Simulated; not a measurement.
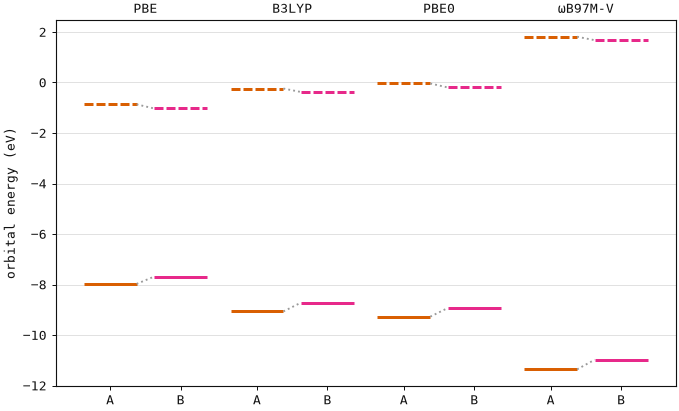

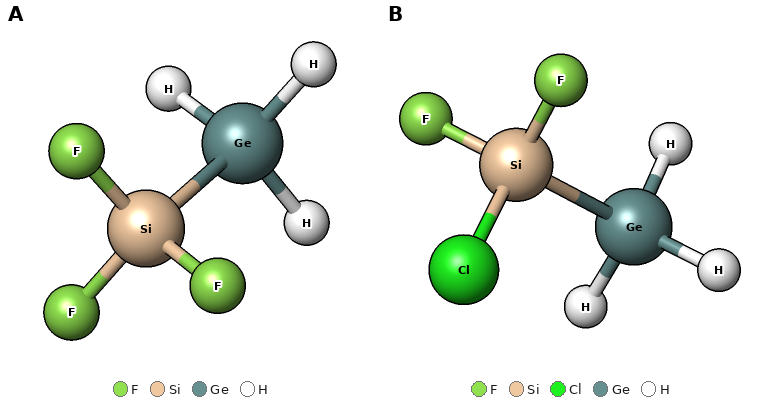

One change: A, GeSiH₃F₃ (SMILES F[Si](F)(F)[GeH3]), becomes B, GeSiH₃ClF₂ (SMILES F[Si](F)(Cl)[GeH3]). F on Si is replaced by Cl. HOMO (solid) and LUMO (dashed) computed in def2-TZVPP at PBE0-D4/def2-TZVP geometries, both minima by their frequencies, gas phase. Empty levels above zero depend strongly on the basis.

### What does the change do to HOMO and LUMO?

PBE: the HOMO rises by 0.29 eV, the LUMO falls by 0.16 eV, and the separation goes from 7.11 to 6.66 eV. B3LYP: the HOMO rises by 0.35 eV, the LUMO falls by 0.14 eV, and the separation goes from 8.82 to 8.34 eV. PBE0: the HOMO rises by 0.34 eV, the LUMO falls by 0.16 eV, and the separation goes from 9.23 to 8.73 eV. ωB97M-V: the HOMO rises by 0.38 eV, the LUMO falls by 0.14 eV, and the separation goes from 13.17 to 12.65 eV.

### Do the functionals agree on the effect?

They agree on the direction for both levels; the HOMO shift lies between 0.29 and 0.38 eV and the LUMO shift between −0.16 and −0.14 eV, while the separations themselves differ by up to 6.1 eV between functionals.
